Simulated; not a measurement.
## Mg(0001) / 6.0 Å vacuum / Sc(0001): current against voltage

How does Mg(0001) / 6.0 Å vacuum / Sc(0001) conduct as the bias rises, and where does the voltage fall?

Method: plane-wave DFT, LDA, PAW files; density and current solved under bias between two reservoirs (Landauer), atoms on ideal sites; PAW set soft_1.

### 1. The structure

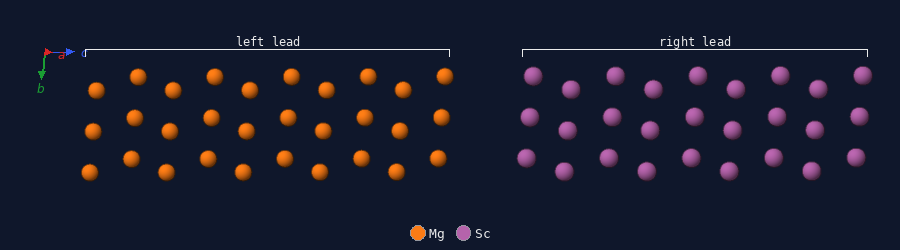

The cell as given, from the side, with the c axis across the page (magnesium orange, scandium purple). 1×3×1 cells are drawn.

The cell holds 19 atoms: 10 Mg and 9 Sc. Cell: a = 3.209 Å, b = 3.209 Å, c = 65.846 Å, α = 90.0°, β = 90.0°, γ = 120.0°. It derives from Mg and Sc. Regions: left lead, 10 atoms (10 Mg); right lead, 9 atoms (9 Sc). Vacuum lies along c.

### 2. Under bias

The density is solved on a 7×7 mesh with one point along the slab's normal, since vacuum closes the cell; the transmission takes a finer 20×20 mesh, because tunnelling weighs small parts of the zone. The current is taken at 300 K, and the energy step of 0.036 eV resolves that Fermi function; the density is filled with the wider smearing of 0.1 eV, which the coarser mesh needs. The outer part of each lead acts as a reservoir. Both signs of the bias are run because the two electrodes differ.

Input file input.yaml:

```yaml
crystal:
  lattice:
    - [3.20927, 0.0, 0.0]
    - [-1.604635, 2.7793093476, 0.0]
    - [0.0, 0.0, 65.8457763654]
  atoms:
    - { symbol: Mg, position: [0.3333333333, 0.6666666667, 0.1063090207] }
    - { symbol: Mg, position: [0.6666666667, 0.3333333333, 0.1458736692] }
    - { symbol: Mg, position: [0.3333333333, 0.6666666667, 0.1854383177] }
    - { symbol: Mg, position: [0.6666666667, 0.3333333333, 0.2250029663] }
    - { symbol: Mg, position: [0.3333333333, 0.6666666667, 0.2645676148] }
    - { symbol: Mg, position: [0.6666666667, 0.3333333333, 0.3041322634] }
    - { symbol: Mg, position: [0.3333333333, 0.6666666667, 0.3436969119] }
    - { symbol: Mg, position: [0.6666666667, 0.3333333333, 0.3832615605] }
    - { symbol: Mg, position: [0.3333333333, 0.6666666667, 0.422826209] }
    - { symbol: Mg, position: [0.6666666667, 0.3333333333, 0.4623908576] }
    - { symbol: Sc, position: [0.6666666667, 0.3333333333, 0.5535128753] }
    - { symbol: Sc, position: [0.3333333333, 0.6666666667, 0.5960351383] }
    - { symbol: Sc, position: [0.6666666667, 0.3333333333, 0.6385574013] }
    - { symbol: Sc, position: [0.3333333333, 0.6666666667, 0.6810796643] }
    - { symbol: Sc, position: [0.6666666667, 0.3333333333, 0.7236019273] }
    - { symbol: Sc, position: [0.3333333333, 0.6666666667, 0.7661241903] }
    - { symbol: Sc, position: [0.6666666667, 0.3333333333, 0.8086464533] }
    - { symbol: Sc, position: [0.3333333333, 0.6666666667, 0.8511687163] }
    - { symbol: Sc, position: [0.6666666667, 0.3333333333, 0.8936909793] }
kpoints:
  mp_grid: { grid: [7, 7, 1] }
hamiltonian:
  xc: lda
  pseudopotentials: { kind: paw, paw: { folder: soft_1 }, xc_functional: pbe }
scf:
  occupations: { method: fermi_dirac, width: 0.1 }
  max_iter: 80
output:
  current_voltage:
    leads: [[4, 6], [13, 15]]
    bias: [0.5, -0.5, 1.0, -1.0]
    kmesh: [20, 20]
    de: 0.036
    electrode_ends: [9, 10]
  write_potential: true
  write_density: true
  volumetric_format: npy
  elf: true
```

Run with:

```console
$ dft run input.yaml --threads 4 --pin off --max-ram 15360MiB --backend cpu --events-out ev --progress --plain --runs-dir out
```

Numbers of over 12 decimals in the logs are rounded to 6 here.

What it wrote:

```text
Engine: dft, aarch64-unknown-linux-gnu
Pseudopotentials: kind: paw
Pseudopotential: Mg, paw, valence charge 10, recommended cutoff 420 eV (normal), soft_1/Mg.paw
Pseudopotential: Sc, paw, valence charge 11, recommended cutoff 420 eV (normal), soft_1/Sc.paw
Functional definition: SPW92
  exchange = slater_x
  correlation = pw_c
Crystal: 19 atoms, lattice volume = 587.315 Å³
Basis set: ecut = 420 eV, 11645 PW (Γ)
Bands: 120, of which v1, the nominal top of the filled ones, is band 100 counted from 1 (99 counted from 0)
Symmetry: 6 space group operations
Space group: P3m1 (ITA 156), of the structure as read, at distance tolerance 8.4e-5 Å
k-points: 8 of 49 (time reversal used)
Non-local potential: Mg, projectors of the file, l = 0: 3, l = 1: 2, l = 2: 1
Non-local potential: Sc, projectors of the file, l = 0: 3, l = 1: 2, l = 2: 3, l = 3: 1
PAW form: soft (Blöchl's): semilocal exchange-correlation on the pseudo side does not see the compensation charge
PAW frozen core: Mg, regenerated for the run's functional, and the local potential with it (the file was generated under x = pbe(κ = 0.804, μ = 0.219515), c = pbe(β = 0.066725))
PAW frozen core: Sc, regenerated for the run's functional, and the local potential with it (the file was generated under x = pbe(κ = 0.804, μ = 0.219515), c = pbe(β = 0.066725))
PAW one-centre angular grid: Mg, 110 points (default); XC on 64 Gauss nodes
PAW one-centre angular grid: Sc, 590 points (default); XC on 64 Gauss nodes
Initial wavefunctions: pseudopotential atomic-orbital guess
Functional: x = slater, c = lda
SCF iter   1: F=—  HF=-37825.774173 eV  |F-HF|=—  |Δ(HF+E_count)|=         —  Δρ=3.60e-2  dr2=4.58e3  ethr=3.10e-3  ⟨swp⟩=13.8  Hψ=3923  notcnv=0
preconditioner: auto → LDOS  [metal: Δε(μ)=0.061 eV  Ē_g=2.715 eV  σ=0.100 eV  W_gap=0.15  n_scr=76 (ndim 8)  ℏωp=10.5 eV  f_vac=0.185  D(μ)=18.05/eV (n_scr^D=138)  β→1.0]
SCF iter   2: F=—  HF=-37816.399203 eV  |F-HF|=—  |Δ(HF+E_count)|=    9.37e0  Δρ=2.42e-2  dr2=1.56e2  ethr=3.10e-3  ⟨swp⟩=13.5  Hψ=5018  notcnv=0  defer=4
SCF iter   3: F=—  HF=-37814.657616 eV  |F-HF|=—  |Δ(HF+E_count)|=    1.74e0  Δρ=8.59e-3  dr2=7.02e0  ethr=3.10e-3  ⟨swp⟩=6.1  Hψ=2202  notcnv=0  defer=3
SCF iter   4: F=—  HF=-37814.441660 eV  |F-HF|=—  |Δ(HF+E_count)|=   2.16e-1  Δρ=3.05e-3  dr2=7.42e-1  ethr=3.10e-3  ⟨swp⟩=3.5  Hψ=1316  notcnv=0
SCF iter   5: F=—  HF=-37814.433484 eV  |F-HF|=—  |Δ(HF+E_count)|=   8.18e-3  Δρ=8.30e-4  dr2=1.22e-2  ethr=3.73e-4  ⟨swp⟩=3.5  Hψ=1213  notcnv=0
SCF iter   6: F=—  HF=-37814.434857 eV  |F-HF|=—  |Δ(HF+E_count)|=   1.37e-3  Δρ=3.77e-4  dr2=2.53e-2  ethr=6.11e-6  ⟨swp⟩=5.8  Hψ=2198  notcnv=0  defer=1
SCF iter   7: F=—  HF=-37814.434511 eV  |F-HF|=—  |Δ(HF+E_count)|=   3.46e-4  Δρ=1.40e-4  dr2=5.31e-4  ethr=6.11e-6  ⟨swp⟩=1.8  Hψ=1037  notcnv=0
[...]
bias -1 V, iteration  8: dr2 4.85e-7 eV, mean Fermi level 4.6976 eV
bias -1 V, iteration  9: dr2 1.04e-7 eV, mean Fermi level 4.6976 eV
bias -1 V, iteration 10: dr2 1.62e-8 eV, mean Fermi level 4.6976 eV
transmission: 163 of 1628 steps passed
transmission: 327 of 1628 steps passed
[...]
transmission: 1628 of 1628 steps passed
WARN: The output density's exchange-correlation potential varies sharply where the density is thin. Do not read a vacuum level from v_tot or v_xc, or from such a field of the output density. On a cell that repeats whose density bears no net charge and no dipole along the vacuum's axis use v_es (v_loc + v_h of the components); under efield.dipole_correction with no amplitude use v_es + v_field, which holds any externa [...]
SCF converged after 12 iterations
Free energy (F): -37814.434412 eV
Harris-Foulkes:  -37814.434412 eV  (|F-HF|=5.69e-9)
Internal energy: -37813.647211 eV  (E = F + TS)
E sigma→0 (E₀):  -37814.040812 eV
Entropy (-TS):   -0.787201 eV (-41.432 meV/atom)
Fermi energy:    4.688211 eV
--- Per-component energies (eV) ---
  E_band       = -5625.773256
  E_kinetic    = 2544.254523
  E_local      = -129562.463761  (includes V_loc(G=0)·N_el)
  E_nonlocal   = 3283.702877
  E_hartree    = 60695.092878
  E_xc         = -1009.817917
  E_vxc        = -1264.162613  (∫ρ·V_xc dr)
  E_paw        = -11307.777572  (= ΣΔE_a)
  E_vpaw       = -2017.281735  (= ΣTr[D̂ρ^β])
  E_aug_tail   = -0.001055  (compensation charges beyond the density's cutoff)
  E_ewald      = 37539.113714
  E_core_change = 4.249102  (= ΣΔE_core)
  E_smearing   = -0.787201  (= −TS)
  E_closure    = 0.000000  (closes the sum)
  Σ components = -37814.434412   (vs F -37814.434412, Δ=0.00e0)
--- Band table (eV; the first three rows and the last of 8) ---
  k-point 0: bands = [... 96 lower, 4.3502, 4.6417, 4.6920, 4.7522, 4.8180, 4.9354, 5.1103, 5.3138, ... 16 higher]
  k-point 1: bands = [... 96 lower, 4.4455, 4.5365, 4.6430, 4.7470, 4.8648, 4.9866, 5.1538, 5.3712, ... 16 higher]
  k-point 2: bands = [... 96 lower, 4.3437, 4.5070, 4.6633, 4.7710, 4.8486, 5.0039, 5.1087, 5.1329, ... 16 higher]
  k-point 7: bands = [... 96 lower, 4.6065, 4.6950, 4.7687, 4.8391, 4.9375, 4.9685, 4.9926, 5.0527, ... 16 higher]
--- Current–voltage curve ---
  leads      : [4, 6] from 7.00 to 30.45 and [13, 15] from 36.45 to 58.85 Å, reservoirs outside 21.92 and 44.59
  electrodes : end at 30.45 and 36.45 Å
  density    : 199 bands, filled at a thermal energy of 1.000e-1 eV; current at 300 K
  bias (V)   current (A)   every other point   every other energy   edges, levels   drop (V)   electrons moved   misfit (meV)   iterations
        +0      0.0000e0            0.0000e0             0.0000e0        0.0000e0     +0.000            0.00e0          131.2   6
      +0.5     4.5744e-6           4.3947e-6            4.5780e-6       2.9362e-8     +0.464           6.83e-3          117.3   10
      -0.5    -3.8267e-6          -3.9171e-6           -3.8274e-6      2.1233e-10     -0.465          -7.17e-3          135.6   9
        +1     5.5772e-6           5.4977e-6            5.5727e-6       1.5034e-8     +0.951           1.59e-2          106.5   8
        -1    -5.5420e-6          -5.7261e-6           -5.5423e-6      7.7453e-10     -0.944          -1.60e-2          137.3   10
  At 0 V the conductance is 1.2015e-5 S, 1.3470e14 S/m².
```

Run time: 16 min. Hardware: 4 threads of Arm Neoverse V1, shared host; peak memory 2.8 GiB.

This step gave:

| Quantity | Value |
| --- | --- |
| free energy | -37814.4344 eV |
| energy at zero smearing | -37814.0408 eV |
| Fermi energy | 4.688 eV |
| conductance at 0 V | 1.35e14 S/m² |
| conductance at 0 V per cell | 0.1551 G₀ |
| current at 0.5 V | 4.57e-6 A |
| voltage drop at 0.5 V | 0.4642 V |
| current at -0.5 V | -3.83e-6 A |
| voltage drop at -0.5 V | -0.4647 V |
| current at 1 V | 5.58e-6 A |
| voltage drop at 1 V | 0.9507 V |
| current at -1 V | -5.54e-6 A |
| voltage drop at -1 V | -0.9444 V |
| cell area | 8.920 Å² |
| I/V at the lowest positive bias, per cell | 0.1181 G₀ |

Cell area 8.920 Å². Current through one cell, I against bias:

| bias (V) | current through one cell, I (μA) |
| --- | --- |
| -1.000 | -5.54 |
| -0.500 | -3.83 |
| 0.000 | 0 |
| 0.500 | 4.57 |
| 1.000 | 5.58 |

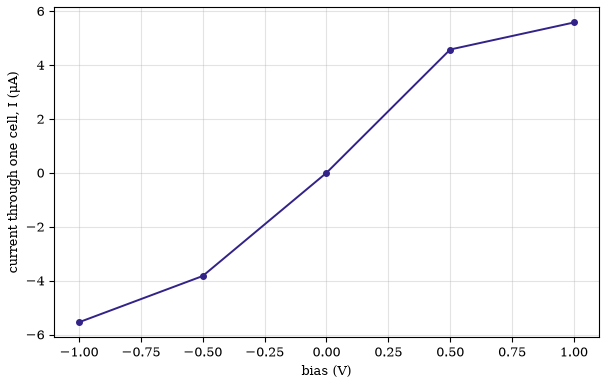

Current through one cell, I, plotted against bias.

Curves for up to five of the biases; the window between the two Fermi levels is ±V/2. Table of transmission per spin, zone mean by energy, zero at the mean Fermi level; read off at these points:

```
energy (eV)     0 V   0.5 V   -0.5 V     1 V     -1 V
      -0.60       -       -        -  0.0506  0.00962
      -0.40       -  0.0553  0.00435   0.104  0.00824
      -0.25  0.0496   0.108   0.0122   0.115  0.00679
      -0.20  0.0686   0.124   0.0203   0.108  0.00313
      -0.11   0.109   0.147   0.0452  0.0954  0.00517
       0.00   0.159   0.134   0.0929  0.0680   0.0218
       0.11   0.169   0.108    0.154  0.0504   0.0598
       0.20   0.150  0.0852    0.191  0.0439    0.107
       0.32       -  0.0666    0.187  0.0520    0.188
       0.40       -  0.0550    0.167  0.0413    0.219
       0.60       -       -        -  0.0393    0.213
```

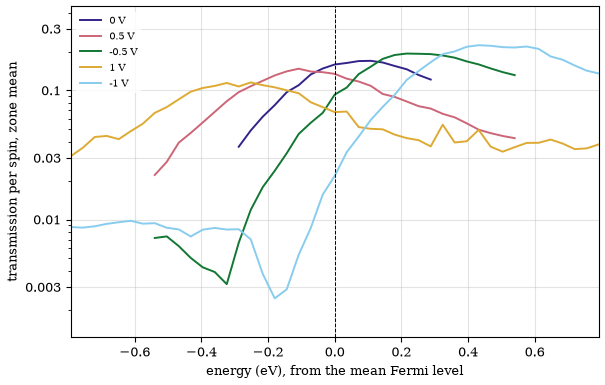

Transmission per spin, zone mean, plotted against energy.

The open channels of the leads at 0 V, zone mean by energy, zero at the Fermi level:

```
energy (eV)  channels left  channels right
     -0.288          0.858           0.877
     -0.252          0.797           0.998
     -0.216          0.843            1.01
     -0.180          0.917            1.07
     -0.144          0.917            1.15
     -0.108          0.902            1.30
     -0.072          0.978            1.33
     -0.036          0.978            1.33
      0.000          0.963            1.28
      0.036          0.963            1.22
      0.072          0.993            1.22
      0.108           1.02            1.14
      0.144           1.02            1.05
      0.180          0.932           0.693
      0.216           1.05           0.662
      0.252           1.04           0.527
      0.288          0.978           0.618
```

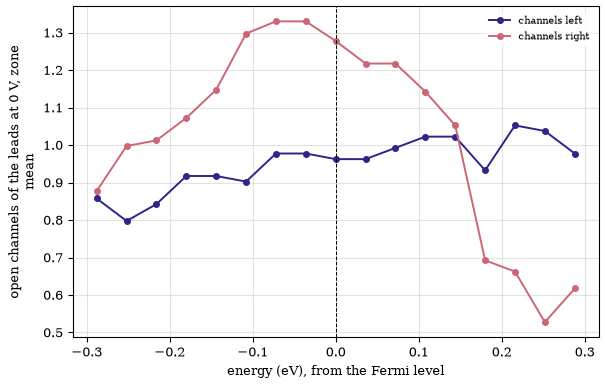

Open channels of the leads at 0 V, zone mean, plotted against energy.

The Hartree potential energy less that at 0 V, planar mean (0.5 V) oscillates, so the rows of the table below give means over windows of 5 Å about each position, cut where the curve ends. Its maxima inside the range that stand out by 2 % of the span (Å: eV): 8.1: 0.252, 36.5: -0.215, 40.6: -0.226, 43.6: -0.225. Its minima: 35.8: -0.231, 39.3: -0.238, 41.9: -0.240, 60.3: -0.257.

Table of Hartree potential energy less that at 0 V, planar mean by z; means over each step:

| z (Å) | 0.5 V (eV) | -0.5 V (eV) | 1 V (eV) | -1 V (eV) |
| --- | --- | --- | --- | --- |
| 0 | 0.0479 | -0.0445 | 0.100 | -0.0864 |
| 5 | 0.211 | -0.208 | 0.425 | -0.418 |
| 10 | 0.248 | -0.244 | 0.499 | -0.492 |
| 15 | 0.240 | -0.239 | 0.488 | -0.488 |
| 20 | 0.234 | -0.231 | 0.480 | -0.471 |
| 25 | 0.229 | -0.231 | 0.471 | -0.470 |
| 30 | 0.215 | -0.225 | 0.444 | -0.458 |
| 35 | -0.137 | 0.116 | -0.308 | 0.261 |
| 40 | -0.231 | 0.228 | -0.475 | 0.464 |
| 45 | -0.231 | 0.234 | -0.474 | 0.476 |
| 50 | -0.242 | 0.249 | -0.487 | 0.497 |
| 55 | -0.248 | 0.254 | -0.495 | 0.505 |
| 60 | -0.242 | 0.248 | -0.482 | 0.492 |
| 65 | -0.107 | 0.111 | -0.211 | 0.223 |

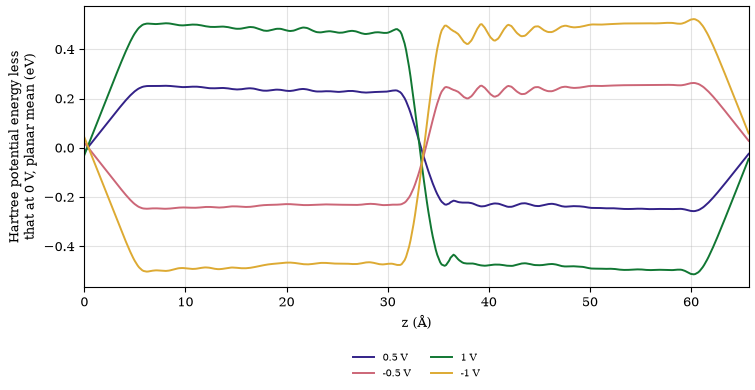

Hartree potential energy less that at 0 V, planar mean against z.

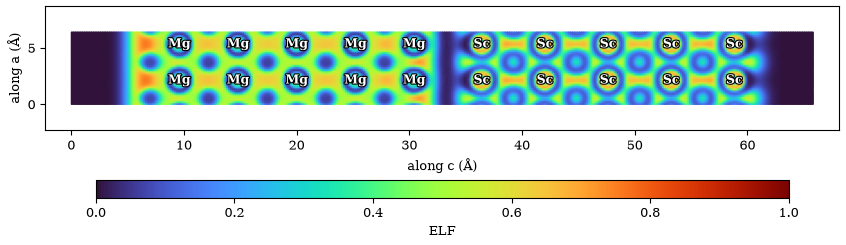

ELF in the ca plane at fractional y = 0.333, with atoms of Mg and Sc within 0.2 Å of it. It is the smooth field of the valence electrons, not physical close to the nuclei.

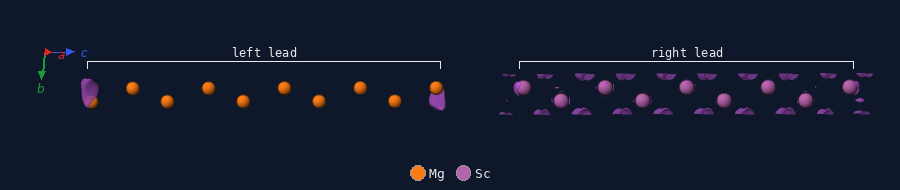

Surface of ELF = 0.7.

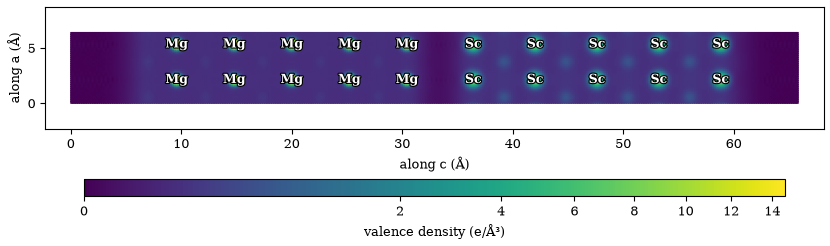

Valence density in the ca plane at fractional y = 0.333, with atoms of Mg and Sc within 0.2 Å of it. It is the smooth field of the valence electrons, not physical close to the nuclei. The colour scale is stretched toward low values.

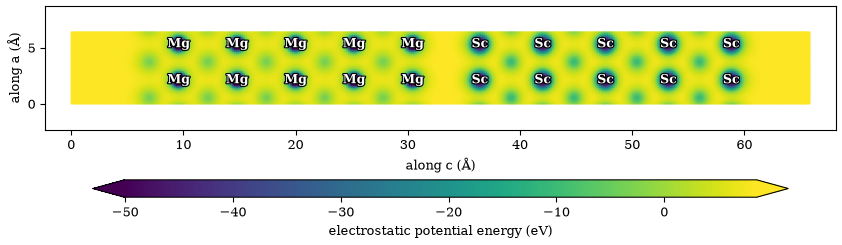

Electrostatic potential energy in the ca plane at fractional y = 0.333, with atoms of Mg and Sc within 0.2 Å of it. With pseudopotentials it is smooth inside the atoms' cores, unlike the true potential.

The biased cycles converged, and the potential of a lead differs from one period to the next by at most 137 meV, more than the few hundredths of an eV wanted.

By hand: at 1 V the transmission averages 0.0732 per spin between −V/2 and V/2, so I ≈ G0 T V = 7.748×10⁻⁵ S × 0.0732 × 1 V = 5.7e-6 A, against 5.6e-6 A from the program's sum.

### 3. Differences of the sweep

This step: plane-wave DFT, LDA, PAW files; density and current solved under bias between two reservoirs (Landauer), differences of the sweep; PAW set soft_1.

The dI/dV by differences by bias:

```
bias (V)  dI/dV by differences (G0 a cell)
  -0.750                            0.0443
  -0.250                            0.0988
   0.250                             0.118
   0.750                            0.0259
```

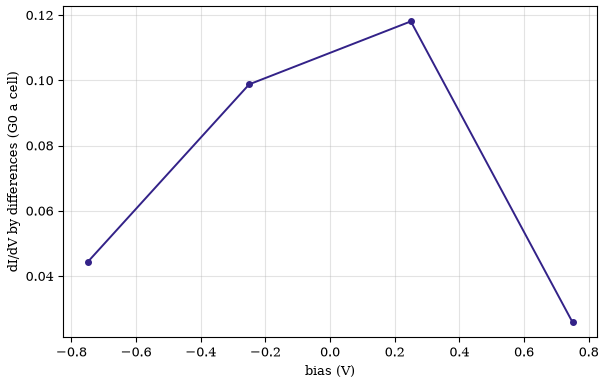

dI/dV by differences, plotted against bias.

Rectification, by row:

| \|V\| (V) | I(+V) / \|I(-V)\| |
| --- | --- |
| 0.5 | 1.195 |
| 1 | 1.006 |

### 4. Summary of results

```json
{
  "conductance at 0 V": "1.3e14 S/m²",
  "current density at -1 V": "-6.21e13 A/m²",
  "current density at -0.5 V": "-4.29e13 A/m²",
  "current density at 0.5 V": "5.13e13 A/m²",
  "current density at 1 V": "6.25e13 A/m²",
  "voltage drop at 1 V": "0.951 V"
}
```

In words: The junction passes 6.3e13 A/m² at 1 V and has a conductance of 1.3e14 S/m² at 0 V. With 0.16 G0 per surface cell the junction lies between tunnelling and contact. 95.1 % of the bias falls between the cuts in the two leads at 1 V, the rest at the reservoirs. From 0.5 to 1 V in size, I/V changes by a factor of 0.61 on the positive branch (sublinear) and 0.72 on the negative one (sublinear). The conductance at 0 V is 1.3 times I/V at 0.5 V: the 0 V transmission averaged over ±0.25 eV is 0.13; the step from there to 0.12 is the change of the transmission under bias. At ±1 V the two directions differ by 0.63 % (4.2 % on the half mesh), too little to show a rectification. The leads' potential fails to repeat by up to 137 meV, more than the few hundredths of an eV wanted. On every other k-point the current differs by up to 3.9 % (at 0.5 V), a sign, though no proof, that the mesh serves. Sc(0001) is compressed by 3.0 % in plane to fit Mg(0001), at its own atomic volume.

[Logs are printed without paths, hosts, clocks, repeated set-up lines and the standing remarks that a program may print on its own settings, such as how far it seeks lower states.]

[Hosts, paths, dates, database ids (printed as entryN), source tags and the programs' standing remarks are cut or masked in the printed files.]
